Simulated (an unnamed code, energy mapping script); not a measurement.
# CoTe in the NiAs structure: exchange couplings from total energies

Wanted: the magnetic order of CoTe in the NiAs structure, its couplings and an estimate of its ordering temperature, by PBE+U (3.5 eV).

Calculated with the unnamed code; PBE with U = 3.5 eV on Co d, ortho-atomic projectors; plane waves, U on orthogonalised atomic orbitals unless named otherwise, collinear spin, no spin–orbit coupling.

## 1. Set-up

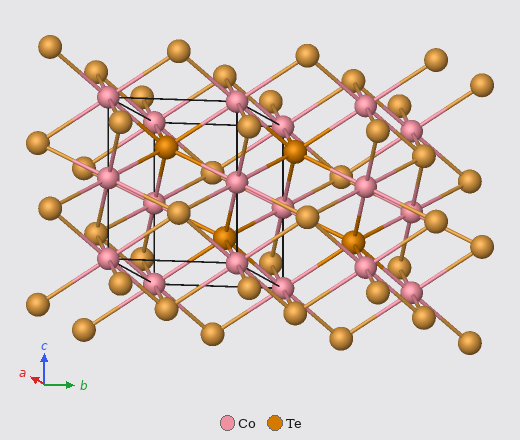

The starting structure, seen from a free direction (cobalt pink, tellurium orange). 1×2×1 cells are drawn. Some periodic images of atoms are drawn too.

This cell was built for the study (NiAs prototype, lattice guessed from radii), not taken from an experiment; the compound need not form in this structure.

The cell was relaxed beforehand in the unnamed code under PBE with U = 2.8 eV on Co d, ortho-atomic projectors, from parallel moments.

A Hubbard U penalises fractional filling of the shell. It raises the cost of virtual hops to the neighbours, so couplings that rest on such hops usually weaken.

## 2. Which atoms carry moments

One run in the crystal's own cell, under PBE with U = 3.32 eV on Co d, ortho-atomic projectors, shows which elements keep a moment. Transition or f elements with 0.3 μB or more enter the spin model; moments induced on other atoms do not.

Contents of input.yaml:

```yaml
crystal:
  lattice:
    - [4.161063523, 0.0, 0.0]
    - [-2.080531761, 3.603586718, 0.0]
    - [0.0, 0.0, 5.271396551]
  atoms:
    - { symbol: Co, position: [0.0, 0.0, 0.0], spin: 3.0 }
    - { symbol: Co, position: [0.0, 0.0, 0.5], spin: 3.0 }
    - { symbol: Te, position: [0.333333333, 0.666666667, 0.25] }
    - { symbol: Te, position: [0.666666667, 0.333333333, 0.75] }
magnetization:
  spin_polarized: true
kpoints:
  mp_grid: { grid: [7, 7, 5] }
hamiltonian:
  xc: pbe
  hubbard:
    sites: [{ species: Co, l: d, u_eff: 3.32 }]
    projectors: ortho-atomic
scf:
  occupations: { method: fermi_dirac, width: 0.05 }
output:
  eigenvalues: true
```

Run with:

```sh
> dft run input.yaml --threads 4 --pin off --max-ram 8192MiB --backend cpu --events-out ev --progress --plain --runs-dir out
```

Numbers of over 12 decimals in the logs are rounded to 6 here.

The program printed:

```text
Engine: dft, aarch64-unknown-linux-gnu
Pseudopotentials: kind: paw
Pseudopotential: Co, paw, valence charge 17, recommended cutoff 420 eV (normal), Co.paw
Pseudopotential: Te, paw, valence charge 16, recommended cutoff 420 eV (normal), Te.paw
Functional definition: PBE
  parameter kappa = 0.804
  parameter beta = 0.066725
  exchange = pbe_x(kappa = kappa, mu = beta*pi^2/3)
  correlation = pbe_c(beta = beta)
Crystal: 4 atoms, lattice volume = 79.043 Å³
Basis set: ecut = 420 eV, 1535 PW (Γ)
Bands: 44, of which v1, the nominal top of the filled ones, is band 33 counted from 1 (32 counted from 0)
Symmetry: 24 space group operations
Space group: P63/mmc (ITA 194), of the structure as read, at distance tolerance 4.3e-5 Å
Magnetic group: BNS 194.263 (UNI 1493), of the structure as read, at distance tolerance 4.3e-5 Å
k-points: 24 of 245
Non-local potential: Co, projectors of the file, l = 0: 3, l = 1: 2, l = 2: 3, l = 3: 1
Non-local potential: Te, projectors of the file, l = 0: 2, l = 1: 2, l = 2: 2, l = 3: 2
PAW form: soft (Blöchl's): semilocal exchange-correlation on the pseudo side does not see the compensation charge
PAW one-centre angular grid: Co, 590 points (default); XC on 64 Gauss nodes
PAW one-centre angular grid: Te, 590 points (default); XC on 64 Gauss nodes
Initial density: superposition of atomic densities (chi_scale 0.1, normalization cell)
Starting moments: Σ|m| = 6 μB on 2 of 4 sites
Initial wavefunctions: pseudopotential atomic-orbital guess
Functional: x = pbe(κ = 0.804, μ = 0.219515), c = pbe(β = 0.066725)
SCF iter   1: F=—  HF=-24208.351599 eV  |F-HF|=—  |Δ(HF+E_count)|=         —  Δρ=1.94e-1 (↑3.20e-2 ↓1.94e-1)  dr2=2.60e1  dr2_m=8.27e0  M=2.403 μB ∫|m|=2.619 μB  β_m=0.30  ethr=3.10e-3  ⟨swp⟩=7.8  Hψ=8611  notcnv=0  defer=8
preconditioner: auto → Kerker (q_TF=auto, 2.648 Å⁻¹)  [metal: Δε(μ)=0.005 eV  Ē_g=10.065 eV  σ=0.050 eV  W_gap=0.03  n_scr=22 (ndim 8)  ℏωp=22.9 eV  f_vac=0.000  D(μ)=5.04/eV (n_scr^D=52)]
spin=Collinear: Kerker preconditioning applied to the charge; magnetization (m = ρ↑ − ρ↓) channel mixes plain (no charge-response kernel on spin).
SCF iter   2: F=—  HF=-24207.573243 eV  |F-HF|=—  |Δ(HF+E_count)|=   7.78e-1  Δρ=5.59e-2 (↑5.59e-2 ↓3.27e-2)  dr2=1.65e0  dr2_m=5.54e-1  M=3.854 μB ∫|m|=4.019 μB  β_m=0.30  ethr=3.10e-3  ⟨swp⟩=3.0  Hψ=4807  notcnv=0  defer=150
SCF iter   3: F=—  HF=-24207.818428 eV  |F-HF|=—  |Δ(HF+E_count)|=   2.45e-1  Δρ=4.92e-2 (↑3.22e-2 ↓4.92e-2)  dr2=1.46e0  dr2_m=1.02e0  M=3.213 μB ∫|m|=3.536 μB  β_m=0.30  ethr=2.49e-3  ⟨swp⟩=2.1  Hψ=3408  notcnv=0  defer=116
[...]
SCF 2 converged in 24 iterations: F = -24209.208951 eV  dr2 = 6.38e-9
[...]
an SCF from ferromagnetic starting moments (3.00, 3.00, 0.00, 0.00 Bohr magnetons, atom by atom) closed no lower than the state that the run had reached (+0.00 meV in free energy), which stands; the SCF set out from the atoms and, under a Hubbard term, can stand on another filling of the shells than the run's state, so that by this SCF it is not known whether that order lies lower
Symmetry: 8 space group operations
k-points: 48 of 245
[...]
Starting moments: Σ|m| = 6 μB on 2 of 4 sites; this step starts from the density that it was given
[...]
spin=Collinear: Kerker preconditioning applied to the charge; magnetization (m = ρ↑ − ρ↓) channel mixes plain (no charge-response kernel on spin).
[...]
SCF 3 converged in 4 iterations: F = -24209.208951 eV  dr2 = 4.08e-9
an SCF along what the orbitals of the run's state read of its open shells (or to have them read: on a GPU, or by another smearing), with 16 of the crystal's symmetry operations given up (48 k-points in place of 24), reached no lower state that the run goes on to. This is no proof of a minimum
SCF converged after 19 iterations
Magnetization: 2.7185 μB (34.3592 up, 31.6408 down)
Absolute magnetization: 3.8398 μB (∫|ρ↑−ρ↓|, with the PAW one-centre terms)
Spin contamination: 0.4790 ħ² per cell (⟨S²⟩ above its minimum at these occupations)
Per-site moments (μB) at R_I (Å): [(1.622216, 1.087226), (1.622216, 1.087226), (-0.164382, 1.130296), (-0.164382, 1.130296)]
Free energy (F): -24209.208951 eV
Harris-Foulkes:  -24209.208951 eV  (|F-HF|=7.45e-9)
Internal energy: -24209.195668 eV  (E = F + TS)
E sigma→0 (E₀):  -24209.202309 eV
Entropy (-TS):   -0.013284 eV (-3.321 meV/atom)
Fermi energy:    13.140443 eV
--- Per-component energies (eV) ---
  E_band       = -1059.423195
  E_kinetic    = 1263.670716
  E_local      = -9232.314471  (includes V_loc(G=0)·N_el)
  E_nonlocal   = 312.824367
  E_hartree    = 4496.981722
  E_xc         = -562.830278
  E_vxc        = -613.712121  (∫ρ·V_xc dr)
  E_hubbard    = 2.132826  (on-site DFT+U / exact-exchange correction)
  E_vhub       = -22.028928  (the Hubbard potential's part of the band-sum identity)
  E_paw        = -12370.231520  (= ΣΔE_a)
  E_vpaw       = -1761.836702  (= ΣTr[D̂ρ^β])
  E_aug_tail   = -0.000175  (compensation charges beyond the density's cutoff)
  E_ewald      = -8119.428855
  E_smearing   = -0.013284  (= −TS)
  E_closure    = 0.000000  (closes the sum)
  Σ components = -24209.208951   (vs F -24209.208951, Δ=0.00e0)
--- Band table (eV; the first three rows and the last of 48) ---
  k-point 0 ↑: bands = [... 29 lower, 10.7090, 12.3234, 12.3897, 12.3897, 13.9190, 13.9190, 14.8354, 15.4277, ... 7 higher]
  k-point 1 ↑: bands = [... 29 lower, 10.5849, 12.0096, 12.7019, 12.7019, 13.7493, 13.8748, 13.8748, 15.8933, ... 7 higher]
  k-point 2 ↑: bands = [... 29 lower, 10.3083, 11.5598, 12.1862, 13.2722, 13.2722, 13.6908, 13.6908, 16.8769, ... 7 higher]
  k-point 23 ↓: bands = [... 29 lower, 11.7799, 12.1950, 12.4322, 15.1522, 15.1918, 16.4587, 16.9585, 18.6222, ... 7 higher]
Occupation matrices written to <dir>
```

Run time: 82 s. Hardware: 4 threads of Arm Neoverse V1, shared host; peak memory 1.4 GiB; 5.2 min of CPU time.

Spin moment in the sphere by atom:

```csv
atom,spin moment in the sphere (μB)
Co1,1.62
Co2,1.62
Te3,-0.16
Te4,-0.16
```

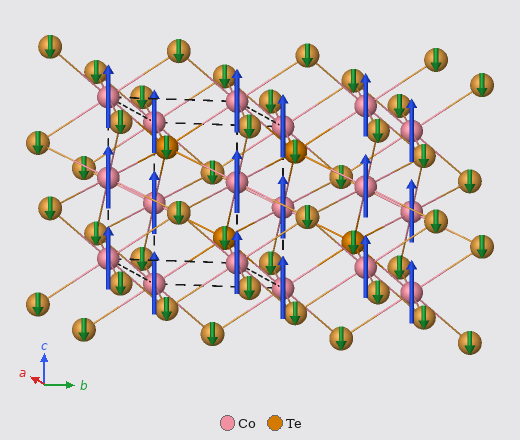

Spin moment in the sphere as arrows, the longest 1.62 μB. Up and down stand for the sign. Arrows give size and sign along the axis of quantisation, drawn up and down the page. Each arrow also spans its atom, so small moments look longer than they are. The two directions have two colours. 1×2×1 cells are drawn. Some periodic images of atoms are drawn too.

The run ends ferromagnetic; Co carries the moments.

## 3. One set of occupation matrices for all orders

A corrected shell can settle in several orbital fillings. One parallel run, with an occupation width a fifth wider than the orders use, therefore is to supply the occupation matrices. All orders start from them.

Edit input.yaml of step 2 so:

```diff
@@ -17,6 +17,6 @@
   hubbard:
-    sites: [{ species: Co, l: d, u_eff: 3.32 }]
+    sites: [{ species: Co, l: d, u_eff: 3.5 }]
     projectors: ortho-atomic
 scf:
-  occupations: { method: fermi_dirac, width: 0.05 }
+  occupations: { method: fermi_dirac, width: 0.06 }
 output:
```

The program printed:

```text
[...]
Crystal: 4 atoms, lattice volume = 79.043 Å³
Basis set: ecut = 420 eV, 1535 PW (Γ)
Bands: 44, of which v1, the nominal top of the filled ones, is band 33 counted from 1 (32 counted from 0)
Symmetry: 24 space group operations
[...]
k-points: 24 of 245
[...]
Starting moments: Σ|m| = 6 μB on 2 of 4 sites
[...]
SCF iter   1: F=—  HF=-24208.065075 eV  |F-HF|=—  |Δ(HF+E_count)|=         —  Δρ=1.92e-1 (↑3.15e-2 ↓1.92e-1)  dr2=2.55e1  dr2_m=8.03e0  M=2.443 μB ∫|m|=2.657 μB  β_m=0.30  ethr=3.10e-3  ⟨swp⟩=7.8  Hψ=8595  notcnv=0  defer=6
[...]
SCF iter  20: F=-24209.097893 eV  HF=-24209.097893 eV  |F-HF|=1.06e-9  |Δ(HF+E_count)|=   2.28e-9  Δρ=7.19e-7 (↑6.91e-7 ↓7.19e-7)  dr2=2.53e-9  dr2_m=3.15e-11  M=2.717 μB ∫|m|=3.868 μB  ethr=5.13e-11  ⟨swp⟩=1.0  Hψ=4910  notcnv=0
SCF 1 converged in 20 iterations: F = -24209.097893 eV  dr2 = 2.53e-9
[...]
Symmetry: 1 space group operations
k-points: 123 of 245 (time reversal used)
[...]
SCF 2 converged in 24 iterations: F = -24209.097893 eV  dr2 = 1.77e-8
[...]
Symmetry: 8 space group operations
k-points: 48 of 245
[...]
SCF 3 converged in 4 iterations: F = -24209.097893 eV  dr2 = 1.39e-8
[...]
SCF converged after 20 iterations
an eigenvalue changed by more than its tolerance at an iteration that met the thresholds in force, so the SCF went on 1 time: the last check found none over its tolerance
Magnetization: 2.7170 μB (34.3585 up, 31.6415 down)
Absolute magnetization: 3.8701 μB (∫|ρ↑−ρ↓|, with the PAW one-centre terms)
[...]
Per-site moments (μB) at R_I (Å): [(1.629070, 1.087226), (1.629070, 1.087226), (-0.169653, 1.130296), (-0.169653, 1.130296)]
Free energy (F): -24209.097893 eV
[...]
Internal energy: -24209.077889 eV  (E = F + TS)
E sigma→0 (E₀):  -24209.087891 eV
Entropy (-TS):   -0.020004 eV (-5.001 meV/atom)
Fermi energy:    13.132527 eV
[...]
--- Band table (eV; the first three rows and the last of 48) ---
  k-point 0 ↑: bands = [... 29 lower, 10.6408, 12.2774, 12.3928, 12.3928, 13.9017, 13.9017, 14.8371, 15.4289, ... 7 higher]
  k-point 1 ↑: bands = [... 29 lower, 10.5170, 11.9668, 12.6993, 12.6993, 13.7512, 13.8584, 13.8584, 15.8939, ... 7 higher]
  k-point 2 ↑: bands = [... 29 lower, 10.2409, 11.5320, 12.1853, 13.2629, 13.2629, 13.6770, 13.6770, 16.8777, ... 7 higher]
  k-point 23 ↓: bands = [... 29 lower, 11.7322, 12.2038, 12.4470, 15.2578, 15.2969, 16.5292, 17.0266, 18.6236, ... 7 higher]
Occupation matrices written to <dir>
```

Elapsed: 82 s, on 4 threads; peak memory 1.3 GiB.

Read from the output:

| Property | Result |
| --- | --- |
| final state | ferromagnetic |
| electrons in the corrected shells | 7.919, 7.919 e |
| largest moment | 1.629 μB |

## 4. Order 1: parallel, cell A of 4 atoms

Each cell gets its own parallel run on the same mesh, so that most of the mesh error cancels in the differences.

input.yaml, the sections that differ from step 3:

```yaml
hamiltonian:
  xc: pbe
  hubbard:
    sites:
      - { species: Co, l: d, u_eff: 3.5 }
      - { site: 0, l: d, u_eff: 3.5, starting_ns: [{ spin: up, occupation_matrix: co1_major }, { spin: down, occupation_matrix: co1_minor }] }
      - { site: 1, l: d, u_eff: 3.5, starting_ns: [{ spin: up, occupation_matrix: co2_major }, { spin: down, occupation_matrix: co2_minor }] }
    projectors: ortho-atomic
    occupation_matrices:
      co1_major:
        matrix:
          - [0.953, 0.0, 0.0, 0.0, 0.0]
          - [0.0, 0.963, 0.0, 0.0, -0.02]
          - [0.0, 0.0, 0.963, -0.02, 0.0]
          - [0.0, 0.0, -0.02, 0.95, 0.0]
          - [0.0, -0.02, 0.0, 0.0, 0.95]
      co1_minor:
        matrix:
          - [0.924, 0.0, 0.0, 0.0, 0.0]
          - [0.0, 0.41, 0.0, 0.0, -0.374]
          - [0.0, 0.0, 0.41, -0.374, 0.0]
          - [0.0, 0.0, -0.374, 0.698, 0.0]
          - [0.0, -0.374, 0.0, 0.0, 0.698]
      co2_major:
        matrix:
          - [0.953, 0.0, 0.0, 0.0, 0.0]
          - [0.0, 0.963, 0.0, 0.0, 0.02]
          - [0.0, 0.0, 0.963, 0.02, 0.0]
          - [0.0, 0.0, 0.02, 0.95, 0.0]
          - [0.0, 0.02, 0.0, 0.0, 0.95]
      co2_minor:
        matrix:
          - [0.924, 0.0, 0.0, 0.0, 0.0]
          - [0.0, 0.41, 0.0, 0.0, 0.374]
          - [0.0, 0.0, 0.41, 0.374, 0.0]
          - [0.0, 0.0, 0.374, 0.698, 0.0]
          - [0.0, 0.374, 0.0, 0.0, 0.698]
scf:
  occupations: { method: fermi_dirac, width: 0.05 }
output:
  eigenvalues: true
  write_density: true
  write_potential: true
  elf: true
  volumetric_format: npy
# crystal, magnetization, kpoints: as in step 3
```

The program printed:

```text
[...]
Crystal: 4 atoms, lattice volume = 79.043 Å³
Basis set: ecut = 420 eV, 1535 PW (Γ)
Bands: 44, of which v1, the nominal top of the filled ones, is band 33 counted from 1 (32 counted from 0)
Symmetry: 24 space group operations
[...]
k-points: 24 of 245
[...]
Starting moments: Σ|m| = 6 μB on 2 of 4 sites
[...]
SCF iter   1: F=—  HF=-24210.311320 eV  |F-HF|=—  |Δ(HF+E_count)|=         —  Δρ=1.79e-1 (↑3.14e-2 ↓1.79e-1)  dr2=2.04e1  dr2_m=7.12e0  M=2.512 μB ∫|m|=3.031 μB  β_m=0.30  ethr=3.10e-3  ⟨swp⟩=7.8  Hψ=8537  notcnv=0  defer=10
[...]
SCF iter  15: F=-24209.094886 eV  HF=-24209.094886 eV  |F-HF|=1.39e-9  |Δ(HF+E_count)|=   3.50e-8  Δρ=5.24e-6 (↑3.09e-6 ↓5.24e-6)  dr2=3.18e-8  dr2_m=4.71e-9  M=2.716 μB ∫|m|=3.870 μB  ethr=1.52e-10  ⟨swp⟩=8.7  Hψ=8969  notcnv=0
SCF 1 converged in 15 iterations: F = -24209.094886 eV  dr2 = 3.18e-8
[...]
SCF converged after 15 iterations
Magnetization: 2.7160 μB (34.3580 up, 31.6420 down)
Absolute magnetization: 3.8727 μB (∫|ρ↑−ρ↓|, with the PAW one-centre terms)
[...]
Per-site moments (μB) at R_I (Å): [(1.629539, 1.087226), (1.629539, 1.087226), (-0.170127, 1.130296), (-0.170127, 1.130296)]
Free energy (F): -24209.094886 eV
[...]
Internal energy: -24209.081460 eV  (E = F + TS)
E sigma→0 (E₀):  -24209.088173 eV
Entropy (-TS):   -0.013426 eV (-3.357 meV/atom)
Fermi energy:    13.124903 eV
[...]
--- Specified on-site occupations, and those of the state reported ---
  electrons in the specified blocks: 15.8380 specified, 15.8379 found
  site 0 (l=d) ↓: largest change of an orbital's occupation 0.0010; electrons 3.1400 specified, 3.1386 found; spectral distance 0.0010
[...]
site 1 (l=d) ↑: largest change of an orbital's occupation 0.0005; electrons 4.7790 specified, 4.7804 found; spectral distance 0.0009
[...]
--- Band table (eV; the first three rows and the last of 48) ---
  k-point 0 ↑: bands = [... 29 lower, 10.6398, 12.2751, 12.3931, 12.3931, 13.9014, 13.9014, 14.8379, 15.4292, ... 7 higher]
  k-point 1 ↑: bands = [... 29 lower, 10.5160, 11.9649, 12.6995, 12.6995, 13.7519, 13.8582, 13.8582, 15.8940, ... 7 higher]
  k-point 2 ↑: bands = [... 29 lower, 10.2399, 11.5309, 12.1857, 13.2629, 13.2629, 13.6769, 13.6769, 16.8776, ... 7 higher]
  k-point 23 ↓: bands = [... 29 lower, 11.7314, 12.2035, 12.4464, 15.2571, 15.2961, 16.5286, 17.0260, 18.6234, ... 7 higher]
Occupation matrices written to <dir>
```

It took 4.3 s on 4 threads; peak memory 0.48 GiB; 16 s of CPU time.

Spin moment in the sphere by atom:

```csv
atom,spin moment in the sphere (μB)
Co1,1.63
Co2,1.63
Te3,-0.17
Te4,-0.17
```

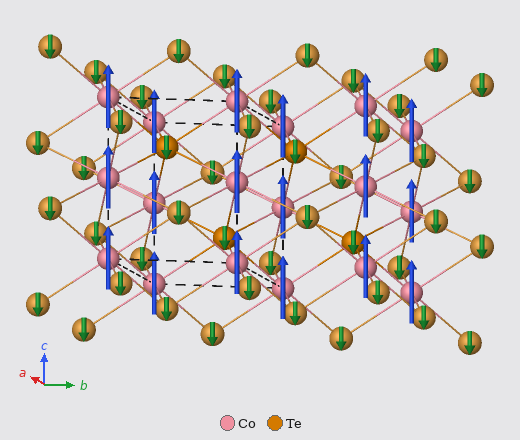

Spin moment in the sphere as arrows, the longest 1.63 μB. Up and down stand for the sign. Arrows give size and sign along the axis of quantisation, drawn up and down the page. Each arrow also spans its atom, so small moments look longer than they are. The two directions have two colours. 1×2×1 cells are drawn. Some periodic images of atoms are drawn too.

The run ends ferromagnetic.

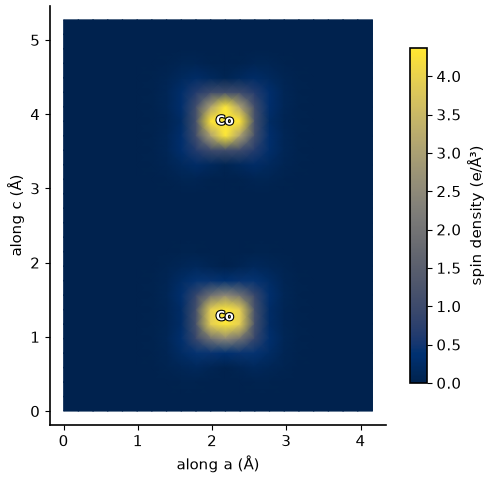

Spin density in the ac plane at fractional y = 0.000, with atoms of Co within 0.2 Å of it. The map starts off the cell's origin, so that atoms lie inside it.

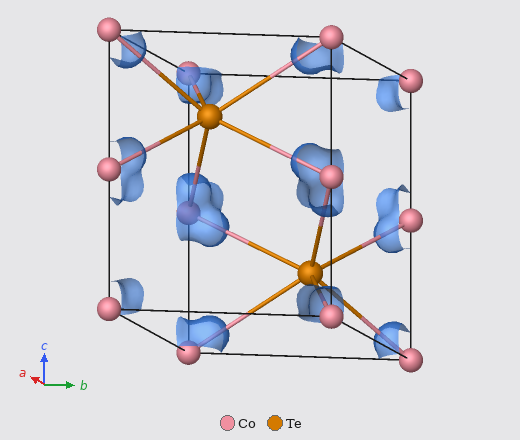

Surface of spin density = 0.23 e/Å³, which holds about 70 % of the integral of its size. Bonds to atoms that aren't drawn are left out.

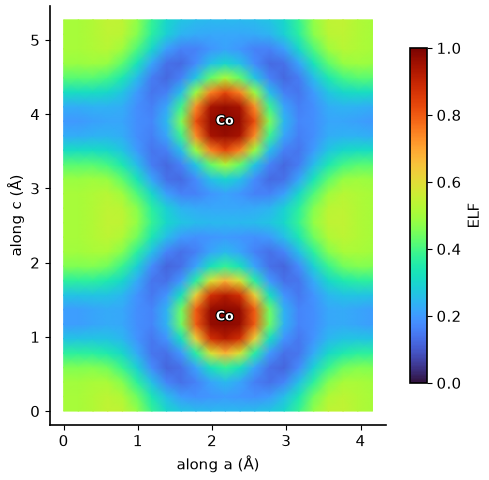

ELF in the ac plane at fractional y = 0.000, with atoms of Co within 0.2 Å of it. It is the smooth field of the valence electrons, not physical close to the nuclei. The map starts off the cell's origin, so that atoms lie inside it.

[end of part 1 of 2]

[Logs and program files are shortened in this print: banners, set-up blocks, solver, clock and traceback lines can be left out without a mark of their own.]

[Logs are printed without paths, hosts, clocks, repeated set-up lines and the standing remarks that a program may print on its own settings, such as how far it seeks lower states.]

[Hosts, paths, dates, database ids (printed as entryN), source tags and the programs' standing remarks are cut or masked in the printed files.]

[Where a cell is said to come from a database of computed structures, the database is the Materials Project.]
